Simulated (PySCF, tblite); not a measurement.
# C5H9N: tautomers, NMR shifts, electronic excitations, part 4 of 4

tblite 0.8.0 and PySCF 2.14.0. Atoms count from 0. The steps go on from the part before.

## 23. Electronic excitations (C₅H₉N, C=CCC(=C)N): TDDFT CAM-B3LYP/def2-SVPD

The job: settings as JSON, then the geometry in Å.

```
{"job": {"kind": "uv", "xc": "CAM-B3LYP", "basis": "def2-SVPD", "nstates": 6, "ntriplets": 0}, "charge": 0, "multiplicity": 1}
C      1.974719     0.229788     0.335195
C      1.402232    -0.131215    -0.814717
C     -0.052136    -0.467044    -1.009988
C     -0.961609    -0.027771     0.105822
C     -1.604237    -0.909026     0.893354
N     -1.108813     1.347669     0.195581
H      3.046799     0.432992     0.394300
H      1.393455     0.319993     1.258451
H      2.028358    -0.224253    -1.710401
H     -0.150285    -1.555024    -1.155671
H     -0.398717    -0.005648    -1.952056
H     -1.502372    -1.980602     0.722090
H     -2.259772    -0.581419     1.704586
H     -0.286218     1.880926    -0.062397
H     -1.530969     1.685587     1.051843
```

Method: TDDFT CAM-B3LYP/def2-SVPD, vertical, gas phase, core orbitals frozen in the response.

What it wrote:

```text
coarse grid: 12072 points
cycle   1  E = -250.2606023708  dE =  7.018e-01  |g| = 3.794e-01  |ddm| = 6.778e+00
cycle   2  E = -250.2763540000  dE = -1.575e-02  |g| = 3.234e-01  |ddm| = 2.293e+00
cycle   3  E = -250.3009225487  dE = -2.457e-02  |g| = 4.698e-02  |ddm| = 8.903e-01
cycle   4  E = -250.3013135700  dE = -3.910e-04  |g| = 3.002e-02  |ddm| = 1.585e-01
cycle   5  E = -250.3015417027  dE = -2.281e-04  |g| = 4.766e-03  |ddm| = 8.263e-02
cycle   6  E = -250.3015467832  dE = -5.080e-06  |g| = 1.880e-03  |ddm| = 1.305e-02
final grid: 115384 points
cycle   7  E = -250.3490611283  dE = -3.170e-05  |g| = 4.423e-03  |ddm| = 1.241e-01
cycle   8  E = -250.3490602907  dE =  8.376e-07  |g| = 5.009e-03  |ddm| = 2.788e-02
cycle   9  E = -250.3490656667  dE = -5.376e-06  |g| = 4.900e-04  |ddm| = 1.311e-02
cycle  10  E = -250.3490657224  dE = -5.567e-08  |g| = 1.999e-04  |ddm| = 1.296e-03
cycle  11  E = -250.3490657324  dE = -1.003e-08  |g| = 4.676e-05  |ddm| = 7.871e-04
cycle  12  E = -250.3490657330  dE = -5.779e-10  |g| = 1.270e-05  |ddm| = 1.371e-04
converged SCF energy = -250.3490657330

Static polarisability (au): isotropic 71.191, principal 63.601 68.899 81.075

Singlet excitations
state   eV       nm        f      main configurations
  1   5.6573    219.2   0.00140   H->L+1 0.78, H->L+3 0.09
  2   5.7963    213.9   0.03235   H->L 0.97
  3   6.1842    200.5   0.22420   H->L+2 0.81
  4   6.7735    183.0   0.01381   H->L+3 0.60, H->L+6 0.11
  5   6.8895    180.0   0.03004   H->L+5 0.51, H->L+4 0.38
  6   7.2151    171.8   0.07013   H-1->L 0.44, H-1->L+1 0.30, H-1->L+2 0.10
```

Run time: 58 s. Hardware: 1 thread of Intel Xeon at 2.50GHz, shared host; peak memory 0.88 GiB.

The orbitals next to the gap, with their largest atomic shares:

| orbital | eV | atoms |
| --- | --- | --- |
| HOMO−3 | -11.02 | C1 17 %, C2 17 %, C3 12 % |
| HOMO−2 | -10.79 | N5 40 %, C3 19 %, C2 9 % |
| HOMO−1 | -8.91 | C0 38 %, C1 34 %, C2 9 % |
| HOMO | -7.31 | C4 35 %, N5 28 %, C3 22 % |
| LUMO | 1.23 | C1 31 %, C0 29 %, C2 7 % |
| LUMO+1 | 1.37 | C0 15 %, C1 11 %, H14 10 % |
| LUMO+2 | 1.66 | C3 15 %, C4 13 %, H10 10 % |

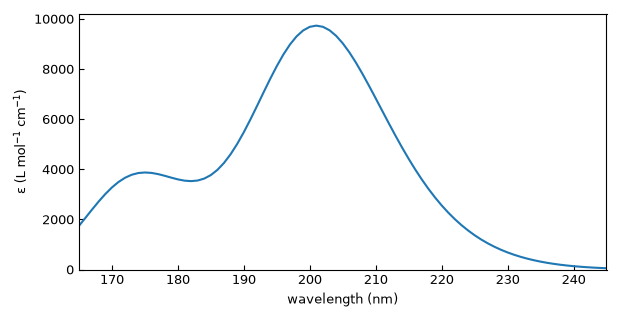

Absorption spectrum: each of the 6 states is a Gaussian band of 0.4 eV half-width at 1/e. Beyond the last state computed it falls off for lack of states.

Ground-state properties from the same run:

| property | computed |
| --- | --- |
| dipole moment (D) | 1.19 |
| polarisability (Å³) | 10.55 |
| HOMO–LUMO gap (eV) | 8.54 |
| −ε(HOMO) (eV) | 7.31 |

## 24. Spectra of the species

The job: settings as JSON, then the geometry in Å.

```
{"job": {"kind": "ta", "tautomers": ["C=CC=C(C)N", "C=CCC(=C)N"], "geom": {"xc": "PBE0", "basis": "def2-SVP", "d3": "d3bj", "grid": 1}, "level": {"xc": "M06-2X", "basis": "def2-TZVP", "grid": 3, "solvents": ["ethanol"]}, "spectra": true}, "charge": 0, "multiplicity": 1}
C      1.851877    -1.427825     0.226877
C      1.184437    -0.378697     0.707823
C      0.580471     0.716994    -0.118963
C     -0.923026     0.830312     0.071583
C     -1.733156    -0.342609    -0.394397
N     -1.511484     1.829518     0.592673
H      2.264793    -2.193171     0.889072
H      2.016108    -1.556994    -0.848081
H      1.040831    -0.287116     1.792081
H      1.038006     1.684118     0.152691
H      0.799278     0.535499    -1.185245
H     -2.795731    -0.163343    -0.190438
H     -1.406865    -1.265971     0.109706
H     -1.590088    -0.505492    -1.475385
H     -0.825176     2.544470     0.857717
```

What it wrote:

```text
nmr C=C/C=C(/C)N +0: GIAO PBE0/pcSseg-1 NMR shielding, non-relativistic, gas phase
nmr C=CCC(C)=N +0: GIAO PBE0/pcSseg-1 NMR shielding, non-relativistic, gas phase
nmr C=CCC(=C)N +0: GIAO PBE0/pcSseg-1 NMR shielding, non-relativistic, gas phase
uv C=C/C=C(/C)N +0: TDDFT CAM-B3LYP/def2-SVPD, vertical, gas phase, core orbitals frozen in the response
uv C=CCC(C)=N +0: TDDFT CAM-B3LYP/def2-SVPD, vertical, gas phase, core orbitals frozen in the response
uv C=CCC(=C)N +0: TDDFT CAM-B3LYP/def2-SVPD, vertical, gas phase, core orbitals frozen in the response
```

Run time: 4.8 min. Hardware: 1 thread of Intel Xeon at 2.50GHz, shared host; peak memory 0.88 GiB.

This step only lists the spectra that were run on the species above.

## 25. Single point (C5H9N): M06-2X/def2-SV(P)

Geometry: PBE0-D3(BJ)/def2-SVP.

Settings changed since step 24:

```diff
@@ -1,2 +1,2 @@
-{"job": {"kind": "ta", "tautomers": ["C=CC=C(C)N", "C=CCC(=C)N"], "geom": {"xc": "PBE0", "basis": "def2-SVP", "d3": "d3bj", "grid": 1}, "level": {"xc": "M06-2X", "basis": "def2-TZVP", "grid": 3, "solvents": ["ethanol"]}, "spectra": true}, "charge": 0, "multiplicity": 1}
+{"job": {"kind": "sp", "xc": "M06-2X", "basis": "def2-SV(P)", "grid": 2}, "charge": 0, "multiplicity": 1}
 C      1.851877    -1.427825     0.226877
```

What it wrote:

```text
coarse grid: 53272 points
cycle   1  E = -250.2767718689  dE =  7.914e-01  |g| = 4.208e-01  |ddm| = 3.790e+00
cycle   2  E = -250.2695943715  dE =  7.177e-03  |g| = 5.129e-01  |ddm| = 1.127e+00
cycle   3  E = -250.3256953543  dE = -5.610e-02  |g| = 7.394e-02  |ddm| = 6.414e-01
cycle   4  E = -250.3269673019  dE = -1.272e-03  |g| = 3.217e-02  |ddm| = 1.054e-01
cycle   5  E = -250.3272331367  dE = -2.658e-04  |g| = 5.381e-03  |ddm| = 4.356e-02
cycle   6  E = -250.3272391769  dE = -6.040e-06  |g| = 2.865e-03  |ddm| = 8.989e-03
final grid: 115384 points
cycle   7  E = -250.3267639793  dE = -1.353e-06  |g| = 3.826e-03  |ddm| = 1.021e-02
cycle   8  E = -250.3267612322  dE =  2.747e-06  |g| = 5.136e-03  |ddm| = 7.823e-03
cycle   9  E = -250.3267677250  dE = -6.493e-06  |g| = 3.728e-04  |ddm| = 4.630e-03
cycle  10  E = -250.3267677609  dE = -3.588e-08  |g| = 1.203e-04  |ddm| = 4.371e-04
cycle  11  E = -250.3267677636  dE = -2.690e-09  |g| = 5.435e-05  |ddm| = 2.028e-04
converged SCF energy = -250.3267677636
```

Wall time 17 s (1 thread of Intel Xeon at 2.50GHz, shared host); peak memory 0.55 GiB.

## 26. Single point (C₅H₉N): M06-2X/def2-SV(P) in toluene

Geometry: PBE0-D3(BJ)/def2-SVP.

Settings changed since step 25:

```diff
@@ -1,2 +1,2 @@
-{"job": {"kind": "sp", "xc": "M06-2X", "basis": "def2-SV(P)", "grid": 2}, "charge": 0, "multiplicity": 1}
+{"job": {"kind": "sp", "xc": "M06-2X", "basis": "def2-SV(P)", "grid": 2, "solvent": "toluene"}, "charge": 0, "multiplicity": 1}
 C      1.851877    -1.427825     0.226877
```

What it wrote:

```text
final grid: 115384 points
cycle   1  E = -250.3307096623  dE = -1.835e-04  |g| = 1.684e-02  |ddm| = 1.285e-01
cycle   2  E = -250.3306642700  dE =  4.539e-05  |g| = 2.217e-02  |ddm| = 3.925e-02
cycle   3  E = -250.3307713017  dE = -1.070e-04  |g| = 1.794e-03  |ddm| = 2.135e-02
cycle   4  E = -250.3307720571  dE = -7.554e-07  |g| = 5.299e-04  |ddm| = 2.275e-03
cycle   5  E = -250.3307721354  dE = -7.829e-08  |g| = 1.928e-04  |ddm| = 1.061e-03
cycle   6  E = -250.3307721448  dE = -9.406e-09  |g| = 7.392e-05  |ddm| = 3.435e-04
converged SCF energy = -250.3307721448
```

It took 15 s on 1 thread of Intel Xeon at 2.50GHz, shared host; peak memory 0.67 GiB.

## 27. Single point (C₅H₉N, C=C/C=C(/C)N): M06-2X/def2-SV(P)

Geometry: PBE0-D3(BJ)/def2-SVP.

The job: settings as JSON, then the geometry in Å.

```
{"job": {"kind": "sp", "xc": "M06-2X", "basis": "def2-SV(P)", "grid": 2}, "charge": 0, "multiplicity": 1}
C      2.647966    -0.342822     1.195736
C      1.525744     0.235990     0.733422
C      0.332920    -0.462467     0.312890
C     -0.807793     0.114395    -0.152035
C     -1.988743    -0.709112    -0.563484
N     -1.017045     1.474402    -0.234992
H      2.728488    -1.430143     1.289685
H      3.514821     0.250561     1.493848
H      1.517918     1.332400     0.675159
H      0.345124    -1.553033     0.381942
H     -2.874938    -0.443309     0.036324
H     -1.790098    -1.780342    -0.439139
H     -2.246007    -0.527507    -1.621653
H     -1.696024     1.784774    -0.917507
H     -0.205377     2.074563    -0.177294
```

What it wrote:

```text
coarse grid: 53272 points
cycle   1  E = -250.2888781219  dE =  9.060e-01  |g| = 3.624e-01  |ddm| = 3.843e+00
cycle   2  E = -250.3036612476  dE = -1.478e-02  |g| = 3.187e-01  |ddm| = 7.864e-01
cycle   3  E = -250.3291723700  dE = -2.551e-02  |g| = 7.550e-02  |ddm| = 4.085e-01
cycle   4  E = -250.3305261985  dE = -1.354e-03  |g| = 3.172e-02  |ddm| = 1.117e-01
cycle   5  E = -250.3307794419  dE = -2.532e-04  |g| = 4.287e-03  |ddm| = 3.659e-02
cycle   6  E = -250.3307841277  dE = -4.686e-06  |g| = 2.097e-03  |ddm| = 6.845e-03
final grid: 115384 points
cycle   7  E = -250.3305545190  dE = -2.973e-06  |g| = 2.666e-03  |ddm| = 9.196e-03
cycle   8  E = -250.3305543103  dE =  2.086e-07  |g| = 2.999e-03  |ddm| = 5.558e-03
cycle   9  E = -250.3305564102  dE = -2.100e-06  |g| = 2.951e-04  |ddm| = 2.896e-03
cycle  10  E = -250.3305564338  dE = -2.365e-08  |g| = 1.017e-04  |ddm| = 3.930e-04
cycle  11  E = -250.3305564368  dE = -2.983e-09  |g| = 4.290e-05  |ddm| = 2.114e-04
converged SCF energy = -250.3305564368
```

Wall time 16 s (1 thread of Intel Xeon at 2.50GHz, shared host); peak memory 0.54 GiB.

## 28. Single point (C₅H₉N, C=C/C=C(/C)N): M06-2X/def2-SV(P) in toluene

Geometry: PBE0-D3(BJ)/def2-SVP.

Settings changed since step 27:

```diff
@@ -1,2 +1,2 @@
-{"job": {"kind": "sp", "xc": "M06-2X", "basis": "def2-SV(P)", "grid": 2}, "charge": 0, "multiplicity": 1}
+{"job": {"kind": "sp", "xc": "M06-2X", "basis": "def2-SV(P)", "grid": 2, "solvent": "toluene"}, "charge": 0, "multiplicity": 1}
 C      2.647966    -0.342822     1.195736
```

What it wrote:

```text
final grid: 115384 points
cycle   1  E = -250.3349318371  dE = -2.237e-04  |g| = 1.164e-02  |ddm| = 9.303e-02
cycle   2  E = -250.3349343909  dE = -2.554e-06  |g| = 1.158e-02  |ddm| = 2.766e-02
cycle   3  E = -250.3349706337  dE = -3.624e-05  |g| = 2.152e-03  |ddm| = 1.338e-02
cycle   4  E = -250.3349717565  dE = -1.123e-06  |g| = 5.078e-04  |ddm| = 2.451e-03
cycle   5  E = -250.3349718869  dE = -1.305e-07  |g| = 1.636e-04  |ddm| = 1.377e-03
cycle   6  E = -250.3349718959  dE = -8.973e-09  |g| = 5.939e-05  |ddm| = 3.400e-04
converged SCF energy = -250.3349718959
```

Wall time 14 s (1 thread of Intel Xeon at 2.50GHz, shared host); peak memory 0.67 GiB.

## 29. Single point (C₅H₉N, C=CCC(=C)N): M06-2X/def2-SV(P)

Geometry: PBE0-D3(BJ)/def2-SVP.

The job: settings as JSON, then the geometry in Å.

```
{"job": {"kind": "sp", "xc": "M06-2X", "basis": "def2-SV(P)", "grid": 2}, "charge": 0, "multiplicity": 1}
C      1.974719     0.229788     0.335195
C      1.402232    -0.131215    -0.814717
C     -0.052136    -0.467044    -1.009988
C     -0.961609    -0.027771     0.105822
C     -1.604237    -0.909026     0.893354
N     -1.108813     1.347669     0.195581
H      3.046799     0.432992     0.394300
H      1.393455     0.319993     1.258451
H      2.028358    -0.224253    -1.710401
H     -0.150285    -1.555024    -1.155671
H     -0.398717    -0.005648    -1.952056
H     -1.502372    -1.980602     0.722090
H     -2.259772    -0.581419     1.704586
H     -0.286218     1.880926    -0.062397
H     -1.530969     1.685587     1.051843
```

What it wrote:

```text
coarse grid: 53272 points
cycle   1  E = -250.2829179225  dE =  8.722e-01  |g| = 3.573e-01  |ddm| = 3.808e+00
cycle   2  E = -250.3009794060  dE = -1.806e-02  |g| = 2.815e-01  |ddm| = 6.855e-01
cycle   3  E = -250.3200477141  dE = -1.907e-02  |g| = 6.688e-02  |ddm| = 3.403e-01
cycle   4  E = -250.3210155969  dE = -9.679e-04  |g| = 3.187e-02  |ddm| = 1.002e-01
cycle   5  E = -250.3212689954  dE = -2.534e-04  |g| = 4.119e-03  |ddm| = 3.334e-02
cycle   6  E = -250.3212724393  dE = -3.444e-06  |g| = 1.692e-03  |ddm| = 5.704e-03
final grid: 115384 points
cycle   7  E = -250.3208755481  dE = -2.548e-06  |g| = 2.206e-03  |ddm| = 8.199e-03
cycle   8  E = -250.3208755523  dE = -4.181e-09  |g| = 2.324e-03  |ddm| = 4.505e-03
cycle   9  E = -250.3208768461  dE = -1.294e-06  |g| = 2.494e-04  |ddm| = 2.291e-03
cycle  10  E = -250.3208768616  dE = -1.552e-08  |g| = 7.707e-05  |ddm| = 3.116e-04
cycle  11  E = -250.3208768631  dE = -1.483e-09  |g| = 3.130e-05  |ddm| = 1.328e-04
converged SCF energy = -250.3208768631
```

Wall time 18 s (1 thread of Intel Xeon at 2.50GHz, shared host); peak memory 0.54 GiB.

## 30. Single point (C5H9N, C=CCC(=C)N): M06-2X/def2-SV(P) in toluene

Geometry: PBE0-D3(BJ)/def2-SVP.

Settings changed since step 29:

```diff
@@ -1,2 +1,2 @@
-{"job": {"kind": "sp", "xc": "M06-2X", "basis": "def2-SV(P)", "grid": 2}, "charge": 0, "multiplicity": 1}
+{"job": {"kind": "sp", "xc": "M06-2X", "basis": "def2-SV(P)", "grid": 2, "solvent": "toluene"}, "charge": 0, "multiplicity": 1}
 C      1.974719     0.229788     0.335195
```

What it wrote:

```text
final grid: 115384 points
cycle   1  E = -250.3244197848  dE = -1.297e-04  |g| = 6.998e-03  |ddm| = 6.951e-02
cycle   2  E = -250.3244263117  dE = -6.527e-06  |g| = 5.488e-03  |ddm| = 1.482e-02
cycle   3  E = -250.3244342182  dE = -7.906e-06  |g| = 1.280e-03  |ddm| = 6.605e-03
cycle   4  E = -250.3244346096  dE = -3.914e-07  |g| = 3.813e-04  |ddm| = 1.589e-03
cycle   5  E = -250.3244346648  dE = -5.522e-08  |g| = 1.265e-04  |ddm| = 7.750e-04
cycle   6  E = -250.3244346699  dE = -5.087e-09  |g| = 1.966e-05  |ddm| = 2.425e-04
converged SCF energy = -250.3244346699
```

Run time: 15 s. Hardware: 1 thread of Intel Xeon at 2.50GHz, shared host; peak memory 0.67 GiB.

## 31. Tautomers: M06-2X/def2-SV(P)

This step combines the energies above: geometries from PBE0-D3(BJ)/def2-SVP, zero-point and thermal terms from GFN2-xTB.

The job: settings as JSON, then the geometry in Å.

```
{"job": {"kind": "ta", "tautomers": ["C=CC=C(C)N", "C=CCC(=C)N"], "geom": {"xc": "PBE0", "basis": "def2-SVP", "d3": "d3bj", "grid": 1}, "level": {"xc": "M06-2X", "basis": "def2-SV(P)", "grid": 2, "solvents": ["toluene"]}}, "charge": 0, "multiplicity": 1}
C      1.851877    -1.427825     0.226877
C      1.184437    -0.378697     0.707823
C      0.580471     0.716994    -0.118963
C     -0.923026     0.830312     0.071583
C     -1.733156    -0.342609    -0.394397
N     -1.511484     1.829518     0.592673
H      2.264793    -2.193171     0.889072
H      2.016108    -1.556994    -0.848081
H      1.040831    -0.287116     1.792081
H      1.038006     1.684118     0.152691
H      0.799278     0.535499    -1.185245
H     -2.795731    -0.163343    -0.190438
H     -1.406865    -1.265971     0.109706
H     -1.590088    -0.505492    -1.475385
H     -0.825176     2.544470     0.857717
```

Output (the driver's rows laid out field by field):

```text
tautomers, M06-2X/def2-SV(P) // PBE0-D3(BJ)/def2-SVP

row 1
  formula                 C5H9N
  charge                  0
  multiplicity            1
  smiles                  C=CCC(C)=N
  kept                    yes
  pieces                  1
  point_group             C1
  electronic              0.0
  enthalpy                0.0
  free_energy             0.0
  solution                toluene 0.0
  share_gas               0.01426
  share_solution          toluene 0.009273

row 2
  formula                 C5H9N
  charge                  0
  multiplicity            1
  smiles                  C=C/C=C(/C)N
  kept                    yes
  pieces                  1
  point_group             C1
  electronic              -9.95
  enthalpy                -10.67
  free_energy             -10.5
  solution                toluene -11.58
  share_gas               0.9857
  share_solution          toluene 0.9907

row 3
  formula                 C5H9N
  charge                  0
  multiplicity            1
  smiles                  C=CCC(=C)N
  kept                    yes
  pieces                  1
  point_group             C1
  electronic              15.47
  enthalpy                14.51
  free_energy             16.51
  solution                toluene 17.68
  share_gas               1.827e-05
  share_solution          toluene 7.41e-06
```

Run time: 97 s. Hardware: 1 thread of Intel Xeon at 2.50GHz, shared host; peak memory 0.67 GiB.

Energies above the first form (kJ/mol, gas phase, 298 K for the thermal columns):

| no. | tautomer | electronic | enthalpy | free energy |
| --- | --- | --- | --- | --- |
| form 0 | C=CCC(C)=N | 0.0 | 0.0 | 0.0 |
| form 1 | C=C/C=C(/C)N | -9.9 | -10.7 | -10.5 |
| form 2 | C=CCC(=C)N | 15.5 | 14.5 | 16.5 |

Free energies in a continuum (kJ/mol, same sign): toluene: form 0 0.0, form 1 -11.6, form 2 17.7.

Shares at 298 K in the gas phase: 0: 1 %, 1: 99 %, 2: 0 %.

## 32. Outcome

The summary covers parts 1 to 4.

| quantity | value |
| --- | --- |
| strongest single infrared mode (GFN2-xTB) | 1751 cm⁻¹, 187 km/mol |
| zero-point energy (GFN2-xTB) | 80.0 kcal/mol |
| point group | C1 |
| rotational constants (main isotopes) | 6.98, 2.18, 1.84 GHz |
| ΔH above the first form, form 0 (M06-2X/def2-TZVP) | 0.0 kJ/mol |
| ΔH above the first form, form 1 (M06-2X/def2-TZVP) | -16.0 kJ/mol |
| ΔH above the first form, form 2 (M06-2X/def2-TZVP) | 8.1 kJ/mol |
| ΔH above the first form, form 0 (M06-2X/def2-SV(P)) | 0.0 kJ/mol |
| ΔH above the first form, form 1 (M06-2X/def2-SV(P)) | -10.7 kJ/mol |

No mode is imaginary among the 39: a minimum at this level. The strongest single mode, at 1751 cm⁻¹, moves mainly C3 and N5. Unscaled tight-binding wavenumbers are off by several per cent, some by more. Its intensities can rank the bands wrongly. The optimisation took 6 steps and gained 0.079 eV; among the close pairs (by a distance rule), C0–H7 changed most, from 1.078 to 1.095 Å (PBE0/def2-SVP). At M06-2X/def2-TZVP the ΔH above the first form runs from -16.0 kJ/mol (form 1) to 8.1 kJ/mol (form 2). At M06-2X/def2-SV(P) the ΔH above the first form runs from -10.7 kJ/mol (form 1) to 14.5 kJ/mol (form 2).
